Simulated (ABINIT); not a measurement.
**Optical-spectrum calculation, with input and output: SiF (part 1 of 2)**

- system: SiF (2 atoms in the cell)
- method: Kohn-Sham DFT of a periodic cell, PBEsol, PseudoDojo NC SR PBEsol v0.4 stringent, no spin polarisation (ABINIT 10.8.3)

The structure was built on a prototype by a generator; it need not be a known phase. The geometry was changed: volume scaled by 0.96.

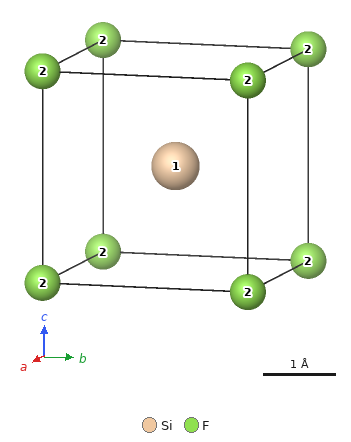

*The input geometry (ball-and-stick view of the cell of the calculation, seen slightly off an axis; atoms are numbered from 1 in the order of the input). An atom can appear more than once, as a periodic image.*

### The input
```
# Datasets
ndtset 3

# Pseudopotentials
pp_dirpath "./"
pseudos "Si.upf, F.upf"

# Structure
acell 5.6458741868 5.6458741868 5.6458741868
rprim
     1.0000000000     0.0000000000     0.0000000000
     0.0000000000     1.0000000000     0.0000000000
     0.0000000000     0.0000000000     1.0000000000
ntypat 2
znucl 14 9
natom 2
typat 1 2
chkprim 0
chksymtnons 0
tolsym 1.0e-6
xred
            1/2            1/2            1/2
            0.0            0.0            0.0

# Plane-wave basis
ecut 1142.878222 eV

# k points
ngkpt 10 10 10
nshiftk 1
shiftk 0.5 0.5 0.5
istwfk *1

# Exchange and correlation
ixc -116133

# Bands and occupations
occopt 3
tsmear 0.05 eV

# SCF cycle
nstep 80
nnsclo 3

# Output
iomode 3
prteig 0
prtebands 0

# Dataset 1: ground state
nband1 10
tolvrs1 1.0e-12
prtden1 1
prtwf1 0
kptopt1 1

# Dataset 2: empty bands at fixed density
iscf2 -3
getden2 1
nband2 18
nbdbuf2 4
tolwfr2 1.0e-12
nstep2 120
prtden2 0
kptopt2 1

# Dataset 3: wave functions and velocity matrix elements in the full zone
optdriver3 8
wfk_task3 "wfk_optics_fullbz"
getwfk3 2
nband3 14
kptopt3 1
prtevk3 1
inclvkb3 2
```

### File optic.abi
```
&FILES
 ddkfile_1 = 'runo_DS3_1_EVK.nc',
 ddkfile_2 = 'runo_DS3_2_EVK.nc',
 ddkfile_3 = 'runo_DS3_3_EVK.nc',
 wfkfile = 'runo_DS3_WFK.nc'
/
&PARAMETERS
 broadening = 0.001837,
 domega = 0.002,
 maxomega = 0.8,
 scissor = 0.000000,
 tolerance = 0.002
/
&COMPUTATIONS
 num_lin_comp = 1,
 lin_comp = 11,
 num_nonlin_comp = 0
/
```

Machine: 1 thread of Intel Xeon @ 2.90GHz (Ice Lake), 176 GiB of memory available, shared host.

Launched with:
```bash
abinit run.abi > log 2>&1
optic optic.abi > optic.log 2>&1
```

### Output
```
.Version 10.8.3 of ABINIT
 DATASET    1 : space group Pm -3 m (#221); Bravais cP (primitive cubic)
================================================================================
 Values of the parameters that define the memory need for DATASET  1.
     intxc =       0    ionmov =       0      iscf =       7    lmnmax =       6
     lnmax =       6     mgfft =      36  mpssoang =       3    mqgrid =    3001
     natom =       2  nloc_mem =       1    nspden =       1   nspinor =       1
    nsppol =       1      nsym =      48    n1xccc =    2501    ntypat =       2
    occopt =       3   xclevel =       2
       mpw =        2353          nfft =       46656          nkpt =          35
================================================================================
================================================================================

 DATASET    2 : space group Pm -3 m (#221); Bravais cP (primitive cubic)
================================================================================
 Values of the parameters that define the memory need for DATASET  2.
     intxc =       0    ionmov =       0      iscf =      -3    lmnmax =       6
     lnmax =       6     mgfft =      36  mpssoang =       3    mqgrid =    3001
     natom =       2  nloc_mem =       1    nspden =       1   nspinor =       1
    nsppol =       1      nsym =      48    n1xccc =    2501    ntypat =       2
    occopt =       3   xclevel =       2
       mpw =        2353          nfft =       46656          nkpt =          35
================================================================================
================================================================================

 DATASET    3 : space group Pm -3 m (#221); Bravais cP (primitive cubic)
================================================================================
 Values of the parameters that define the memory need for DATASET  3.
     intxc =       0    ionmov =       0      iscf =       7    lmnmax =       6
     lnmax =       6     mgfft =      36  mpssoang =       3    mqgrid =    3001
     natom =       2  nloc_mem =       1    nspden =       1   nspinor =       1
    nsppol =       1      nsym =      48    n1xccc =    2501    ntypat =       2
    occopt =       3   xclevel =       2
       mpw =        2353          nfft =       46656          nkpt =          35
================================================================================
================================================================================

--------------------------------------------------------------------------------
------------- Echo of variables that govern the present computation ------------
--------------------------------------------------------------------------------
 -outvars: echo values of preprocessed input variables --------
            acell      5.6458741868E+00  5.6458741868E+00  5.6458741868E+00 Bohr
              amu      2.80855000E+01  1.89984032E+01
          chkprim           0
      chksymtnons           0
             ecut      4.20000000E+01 Hartree
           getden1          0
           getden2          1
           getden3          0
           getwfk1          0
           getwfk2          0
           getwfk3          2
             iscf1          7
             iscf2         -3
             iscf3          7
              ixc     -116133
           jdtset        1    2    3
         kptrlatt       10    0    0      0   10    0      0    0   10
          kptrlen      5.64587419E+01
            natom           2
            nband1         10
            nband2         18
            nband3         14
           nbdbuf1          0
           nbdbuf2          4
           nbdbuf3          0
           ndtset           3
            ngfft          36      36      36
             nkpt          35
           nnsclo           3
            nstep1         80
            nstep2        120
            nstep3         80
             nsym          48
           ntypat           2
           occopt           3
        optdriver1          0
        optdriver2          0
        optdriver3          8
           prtden1          1
           prtden2          0
           prtden3          1
        prtebands           0
           prteig           0
           prtevk1          0
           prtevk2          0
           prtevk3          1
            prtwf1          0
            prtwf2          1
            prtwf3          1
           shiftk      5.00000000E-01  5.00000000E-01  5.00000000E-01
          spgroup         221
           tolsym      1.00000000E-06
           tolvrs1     1.00000000E-12
           tolvrs2     0.00000000E+00
           tolvrs3     0.00000000E+00
           tolwfr1     0.00000000E+00
           tolwfr2     1.00000000E-12
           tolwfr3     0.00000000E+00
           tsmear      1.83746611E-03 Hartree
            typat      1  2
         wfk_task1          0
         wfk_task2          0
         wfk_task3          7
           xangst      1.4938339766E+00  1.4938339766E+00  1.4938339766E+00
                       0.0000000000E+00  0.0000000000E+00  0.0000000000E+00
            xcart      2.8229370934E+00  2.8229370934E+00  2.8229370934E+00
                       0.0000000000E+00  0.0000000000E+00  0.0000000000E+00
             xred      5.0000000000E-01  5.0000000000E-01  5.0000000000E-01
                       0.0000000000E+00  0.0000000000E+00  0.0000000000E+00
            znucl       14.00000    9.00000

================================================================================

 chkinp: Checking input parameters for consistency, jdtset=   1.

 chkinp: Checking input parameters for consistency, jdtset=   2.

 chkinp: Checking input parameters for consistency, jdtset=   3.

================================================================================
== DATASET  1 ==================================================================

--- !DatasetInfo
iteration_state: {dtset: 1, }
dimensions: {natom: 2, nkpt: 35, mband: 10, nsppol: 1, nspinor: 1, nspden: 1, mpw: 2353, }
cutoff_energies: {ecut:  42.0, pawecutdg:  -1.0, }
electrons: {nelect:   1.10000000E+01, charge:   0.00000000E+00, occopt:   3.00000000E+00, tsmear:   1.83746611E-03, }
meta: {optdriver: 0, ionmov: 0, optcell: 0, iscf: 7, paral_kgb: 0, }
...

 Real(R)+Recip(G) space primitive vectors, cartesian coordinates (Bohr,Bohr^-1):
 R(1)=  5.6458742  0.0000000  0.0000000  G(1)=  0.1771205  0.0000000  0.0000000
 R(2)=  0.0000000  5.6458742  0.0000000  G(2)=  0.0000000  0.1771205  0.0000000
 R(3)=  0.0000000  0.0000000  5.6458742  G(3)=  0.0000000  0.0000000  0.1771205
 Unit cell volume ucvol=  1.7996729E+02 bohr^3
 Angles (23,13,12)=  9.00000000E+01  9.00000000E+01  9.00000000E+01 degrees

 getcut: wavevector=  0.0000  0.0000  0.0000  ngfft=  36  36  36
         ecut(hartree)=     42.000   => boxcut(ratio)=   2.18565

--- Pseudopotential description ------------------------------------------------
- pspini: atom type   1  psp file is ./Si.upf
  14.00000   4.00000  180301                  znucl, zion, pspdat
12 -116133 2 -1 1510                          pspcod,pspxc,lmax,lloc,mmax
     nproj     2     2     2

- pspini: atom type   2  psp file is ./F.upf
   9.00000   7.00000  180301                  znucl, zion, pspdat
12 -116133 2 -1 832                           pspcod,pspxc,lmax,lloc,mmax
     nproj     2     2     1

   1.40392235E+02                                ecore*ucvol(ha*bohr**3)
--------------------------------------------------------------------------------

================================================================================

--- !BeginCycle
iteration_state: {dtset: 1, }
solver: {iscf: 7, nstep: 80, nline: 4, wfoptalg: 0, }
tolerances: {tolvrs: 1.00E-12, }
...

     iter   Etot(hartree)      deltaE(h)  residm     vres2
 ETOT  1  -28.678583796068    -2.868E+01 1.461E-02 2.691E+02
 ETOT  2  -28.565815027011     1.128E-01 1.600E-03 6.062E+02
 ETOT  3  -28.726549183144    -1.607E-01 7.125E-05 1.744E+01
 ETOT  4  -28.730126855638    -3.578E-03 2.399E-05 2.422E-02
 ETOT  5  -28.730132258246    -5.403E-06 3.651E-05 3.481E-04
 ETOT  6  -28.730132323502    -6.526E-08 1.033E-05 7.950E-06
 ETOT  7  -28.730132325069    -1.567E-09 2.343E-05 7.389E-08
 ETOT  8  -28.730132325080    -1.151E-11 5.901E-06 3.507E-09
 ETOT  9  -28.730132325080    -4.299E-13 1.059E-05 2.110E-12
 ETOT 10  -28.730132325081    -6.573E-13 1.748E-06 1.587E-13

 At SCF step   10       vres2   =  1.59E-13 < tolvrs=  1.00E-12 =>converged.

 Cartesian components of stress tensor (hartree/bohr^3)
  sigma(1 1)=  1.65422803E-05  sigma(3 2)=  0.00000000E+00
  sigma(2 2)=  1.65422803E-05  sigma(3 1)=  0.00000000E+00
  sigma(3 3)=  1.65422803E-05  sigma(2 1)=  0.00000000E+00
```

Time and hardware: the ABINIT run behind this (2 atoms in its input) took 2.6 min of wall time on one thread of Intel Xeon Platinum 8375C (Ice Lake). The machine was shared with other jobs, which can slow a run.
